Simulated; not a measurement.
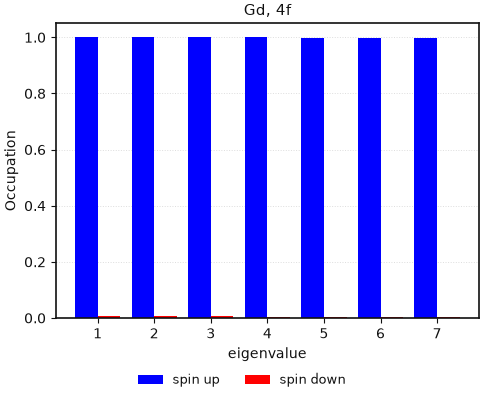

Eigenvalues of the local occupation matrix of the f shell (Löwdin-orthogonalised atomic projectors). System: GdSe, space group Fm-3m (No. 225), 2 atoms in the cell, rocksalt type. Method: DFT PBE+U, scalar-relativistic, plane waves, PAW, Ueff = 6 eV on Gd f, spin-polarised, 4×4×4 k mesh, Gaussian smearing of 0.05 eV.

Counting eigenvalues over 0.6 as filled, Gd has 7 filled f states (f⁷), 7 up and 0 down; the eigenvalues sum to 7.0.

The k mesh is coarse for this system. Spin-orbit coupling is left out, which matters for Gd. Open shells can settle in several states, and this one need not be the lowest.

The PBE+U single point behind this needed 1.8 s of wall time on 4 threads of Intel Xeon Platinum 8259CL (Skylake/Cascade Lake). Shared host; development build.
